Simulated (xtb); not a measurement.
# Geometry relaxation, with input and output: SiBr2 (part 1 of 2)

System: SiBr2, SMILES Br[Si]Br.
Method: GFN2-xTB (xtb 6.7.1).

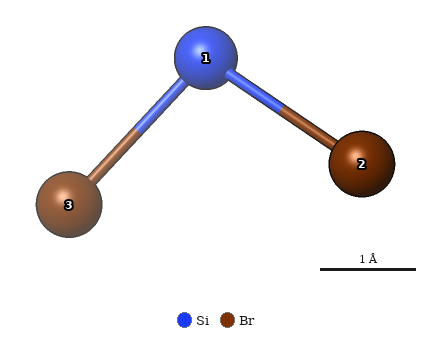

**Figure 1.** The input geometry (ball-and-stick view, seen at a tilt; atoms are numbered from 1 in the order of the input). Bond lengths as drawn: Br–Si 2.11 to 2.24 Å.

## Input file (input.xyz)
```
3

Si     0.02759    -0.05235    -0.92894
Br     1.69326    -0.03482     0.57088
Br    -1.62801     0.02033     0.38279
```

## File input.inp
```
$chrg 0
$spin 0
$opt
   engine=rf
$end
```

Hardware: 1 thread of Intel Xeon @ 2.70GHz, 189 GiB of memory available, shared host.

Command:
```bash
xtb --gfn2 -o tight -I input.inp -- input.xyz > xtb.out
```

## What the program printed
```
* xtb version 6.7.1
   ID    Z sym.   atoms
    1   14 Si     1
    2   35 Br     2, 3

           -------------------------------------------------
          |                Calculation Setup                |
           -------------------------------------------------

          program call               : xtb --gfn2 -o tight -I input.inp -- input.xyz
          coordinate file            : input.xyz
          omp threads                :                     1

           -------------------------------------------------
          |                 G F N 2 - x T B                 |
           -------------------------------------------------

      * Hamiltonian:
        H0-scaling (s, p, d)           1.850000    2.230000    2.230000
        zeta-weighting                 0.500000
      * Dispersion:
        s8                             2.700000
        a1                             0.520000
        a2                             5.000000
        s9                             5.000000
      * Repulsion:
        kExp                           1.500000    1.000000
        rExp                           1.000000
      * Coulomb:
        alpha                          2.000000
        third order                    shell-resolved
        anisotropic                    true
        a3                             3.000000
        a5                             4.000000
        cn-shift                       1.200000
        cn-exp                         4.000000
        max-rad                        5.000000

          ...................................................
          :                      SETUP                      :
          :.................................................:
          :  # basis functions                  30          :
          :  # atomic orbitals                  27          :
          :  # shells                            9          :
          :  # electrons                        18          :
          :  max. iterations                   250          :
          :  Hamiltonian                  GFN2-xTB          :
          :  restarted?                      false          :
          :  GBSA solvation                  false          :
          :  PC potential                    false          :
          :  electronic temp.          300.0000000     K    :
          :  accuracy                    1.0000000          :
          :  -> integral cutoff          0.2500000E+02      :
          :  -> integral neglect         0.1000000E-07      :
          :  -> SCF convergence          0.1000000E-05 Eh   :
          :  -> wf. convergence          0.1000000E-03 e    :
          :  Broyden damping             0.4000000          :
          :  net charge                          0          :
          :  unpaired electrons                  0          :
          ...................................................

 iter      E             dE          RMSdq      gap      omega  full diag
   1     -9.9097883 -0.990979E+01  0.127E+01    2.86       0.0  T
   2     -9.9453937 -0.356054E-01  0.115E+01    2.27       1.0  T
   3     -9.9554788 -0.100851E-01  0.742E+00    2.54       1.0  T
   4     -9.9417303  0.137485E-01  0.369E+00    2.21       1.0  T
   5     -9.9526643 -0.109340E-01  0.185E+00    2.71       1.0  T
   6     -9.9582144 -0.555017E-02  0.445E-01    2.58       1.0  T
   7     -9.9581672  0.471832E-04  0.391E-01    2.61       1.0  T
   8     -9.9583128 -0.145599E-03  0.140E-01    2.58       1.0  T
   9     -9.9582966  0.162619E-04  0.131E-01    2.56       1.0  T
  10     -9.9583238 -0.272224E-04  0.455E-02    2.58       1.3  T
  11     -9.9583251 -0.132324E-05  0.278E-02    2.57       2.1  T
  12     -9.9583227  0.241748E-05  0.467E-02    2.57       1.2  T
  13     -9.9583261 -0.336351E-05  0.802E-03    2.57       7.2  T
  14     -9.9583261 -0.730778E-07  0.517E-03    2.57      11.2  T
  15     -9.9583262 -0.272903E-07  0.156E-03    2.57      37.1  T
  16     -9.9583262 -0.728264E-09  0.694E-04    2.57      83.1  T
  17     -9.9583262 -0.516593E-09  0.349E-04    2.57     165.3  T

   *** convergence criteria satisfied after 17 iterations ***

         #    Occupation            Energy/Eh            Energy/eV
      -------------------------------------------------------------
         1        2.0000           -0.8653316             -23.5469
       ...           ...                  ...                  ...
         3        2.0000           -0.6272983             -17.0697
         4        2.0000           -0.4630687             -12.6007
         5        2.0000           -0.4548188             -12.3762
         6        2.0000           -0.4512226             -12.2784
         7        2.0000           -0.4266270             -11.6091
         8        2.0000           -0.4217593             -11.4767
         9        2.0000           -0.3905764             -10.6281 (HOMO)
        10                         -0.2959769              -8.0539 (LUMO)
        11                         -0.2240294              -6.0962
        12                         -0.1914362              -5.2092
        13                         -0.0843943              -2.2965
        14                         -0.0610769              -1.6620
       ...                                ...                  ...
        27                          1.4158735              38.5279
      -------------------------------------------------------------
                  HL-Gap            0.0945995 Eh            2.5742 eV
             Fermi-level           -0.3432767 Eh           -9.3410 eV

 SCC (total)                   0 d,  0 h,  0 min,  0.005 sec
 SCC setup                      ...        0 min,  0.000 sec (  1.616%)
 Dispersion                     ...        0 min,  0.000 sec (  0.375%)
 classical contributions        ...        0 min,  0.000 sec (  0.169%)
 integral evaluation            ...        0 min,  0.001 sec ( 15.729%)
 iterations                     ...        0 min,  0.003 sec ( 59.406%)
 molecular gradient             ...        0 min,  0.001 sec ( 21.013%)
 printout                       ...        0 min,  0.000 sec (  1.530%)

         :::::::::::::::::::::::::::::::::::::::::::::::::::::
         ::                     SUMMARY                     ::
         :::::::::::::::::::::::::::::::::::::::::::::::::::::
         :: total energy              -9.935617885008 Eh    ::
         :: gradient norm              0.069185839237 Eh/a0 ::
         :: HOMO-LUMO gap              2.574184134721 eV    ::
         ::.................................................::
         :: SCC energy                -9.958326140566 Eh    ::
         :: -> isotropic ES            0.017578861884 Eh    ::
         :: -> anisotropic ES          0.005329865403 Eh    ::
         :: -> anisotropic XC         -0.014777052906 Eh    ::
         :: -> dispersion             -0.002710203909 Eh    ::
         :: repulsion energy           0.022708255558 Eh    ::
         :: add. restraining           0.000000000000 Eh    ::
         :: total charge               0.000000000000 e     ::
         :::::::::::::::::::::::::::::::::::::::::::::::::::::

      -----------------------------------------------------------
     |                   =====================                   |
     |                        A N C O P T                        |
     |                   =====================                   |
     |               Approximate Normal Coordinate               |
     |                Rational Function Optimizer                |
      -----------------------------------------------------------
      -----------------------------------------------------------
     |                   =====================                   |
     |                        A N C O P T                        |
     |                   =====================                   |
     |               Approximate Normal Coordinate               |
     |                Rational Function Optimizer                |
      -----------------------------------------------------------

          ...................................................
          :                      SETUP                      :
          :.................................................:
          :   optimization level             tight          :
          :   max. optcycles                   200          :
          :   ANC micro-cycles                  20          :
          :   degrees of freedom                 3          :
          :.................................................:
          :   RF solver                   davidson          :
          :   write xtbopt.log                true          :
          :   linear?                        false          :
          :   energy convergence         0.1000000E-05 Eh   :
          :   grad. convergence          0.8000000E-03 Eh/α :
          :   maxmium RF displ.          1.0000000          :
          :   Hlow (freq-cutoff)         0.1000000E-01      :
          :   Hmax (freq-cutoff)         5.0000000          :
          :   S6 in model hess.         20.0000000          :
          ...................................................

generating ANC from exact Hessian ...
Using Lindh-Hessian (1995)
 Shifting diagonal of input Hessian by    1.7005739917142014E-002
 Lowest  eigenvalues of input Hessian
    0.010000    0.000000    0.000000    0.000000    0.000000    0.000000
    0.000000    0.147713    0.252604
 Highest eigenvalues
    0.000000    0.000000    0.000000    0.000000    0.147713    0.252604

........................................................................
.............................. CYCLE    1 ..............................
........................................................................

 iter      E             dE          RMSdq      gap      omega  full diag
   1     -9.9583262 -0.995833E+01  0.694E-05    2.57       0.0  T
   2     -9.9583262 -0.225597E-11  0.748E-05    2.57     771.5  T
   3     -9.9583262 -0.452438E-11  0.290E-05    2.57    1992.2  T
     SCC iter.                  ...        0 min,  0.001 sec
     gradient                   ...        0 min,  0.001 sec
 * total energy  :    -9.9356179 Eh     change       -0.1456453E-09 Eh
   gradient norm :     0.0691842 Eh/α   predicted     0.0000000E+00 (-100.00%)
   displ. norm   :     0.3411352 α      lambda       -0.1951584E-01
   maximum displ.:     0.2444994 α      in ANC's #3, #1, #2, ...

........................................................................
.............................. CYCLE    2 ..............................
........................................................................

 iter      E             dE          RMSdq      gap      omega  full diag
   1     -9.9462340 -0.994623E+01  0.315E+00    2.52       0.0  T
   2     -9.9472718 -0.103773E-02  0.182E+00    2.31       1.0  T
   3     -9.9476425 -0.370760E-03  0.141E+00    2.49       1.0  T
   4     -9.9489733 -0.133076E-02  0.552E-01    2.39       1.0  T
   5     -9.9489973 -0.239891E-04  0.379E-01    2.40       1.0  T
   6     -9.9490536 -0.563354E-04  0.139E-01    2.39       1.0  T
   7     -9.9490636 -0.999189E-05  0.108E-01    2.38       1.0  T
   8     -9.9490685 -0.494058E-05  0.643E-02    2.38       1.0  T
   9     -9.9490718 -0.328969E-05  0.400E-02    2.38       1.4  T
  10     -9.9490727 -0.854957E-06  0.299E-02    2.38       1.9  T
  11     -9.9490739 -0.118902E-05  0.109E-02    2.38       5.3  T
  12     -9.9490739 -0.555607E-07  0.201E-03    2.38      28.7  T
  13     -9.9490739 -0.287018E-08  0.108E-03    2.38      53.4  T
  14     -9.9490739 -0.898090E-10  0.516E-04    2.38     111.8  T
  15     -9.9490739 -0.239570E-09  0.999E-05    2.38     577.9  T
     SCC iter.                  ...        0 min,  0.002 sec
     gradient                   ...        0 min,  0.001 sec
 * total energy  :    -9.9410087 Eh     change       -0.5390781E-02 Eh
   gradient norm :     0.0134924 Eh/α   predicted    -0.1089348E-01 ( 102.08%)
   displ. norm   :     0.1528957 α      lambda       -0.9719506E-03
   maximum displ.:     0.1457834 α      in ANC's #1, #2, #3, ...

........................................................................
.............................. CYCLE    3 ..............................
........................................................................

 iter      E             dE          RMSdq      gap      omega  full diag
   1     -9.9512637 -0.995126E+01  0.858E-01    2.43       0.0  T
   2     -9.9512836 -0.198499E-04  0.571E-01    2.46       1.0  T
   3     -9.9511742  0.109415E-03  0.447E-01    2.42       1.0  T
   4     -9.9513429 -0.168723E-03  0.149E-01    2.45       1.0  T
   5     -9.9513460 -0.306689E-05  0.650E-02    2.45       1.0  T
   6     -9.9513473 -0.134341E-05  0.298E-02    2.45       1.9  T
   7     -9.9513476 -0.289808E-06  0.923E-03    2.45       6.3  T
   8     -9.9513476 -0.123140E-07  0.588E-03    2.45       9.8  T
   9     -9.9513476 -0.153215E-07  0.342E-03    2.45      16.9  T
  10     -9.9513476 -0.756778E-08  0.240E-03    2.45      24.0  T
  11     -9.9513476 -0.677353E-08  0.671E-04    2.45      86.1  T
  12     -9.9513476 -0.215051E-09  0.402E-04    2.45     143.8  T
     SCC iter.                  ...        0 min,  0.002 sec
     gradient                   ...        0 min,  0.001 sec
 * total energy  :    -9.9414549 Eh     change       -0.4462697E-03 Eh
   gradient norm :     0.0072374 Eh/α   predicted    -0.4973362E-03 (  11.44%)
   displ. norm   :     0.1220526 α      lambda       -0.5764556E-03
   maximum displ.:     0.1070698 α      in ANC's #1, #3, #2, ...

........................................................................
.............................. CYCLE    4 ..............................
........................................................................
```

Timing: the xtb run behind this (3 atoms in its input) needed 0.07 s on one thread of Intel Xeon at 2.7 GHz. The machine was shared, so the time is rough.
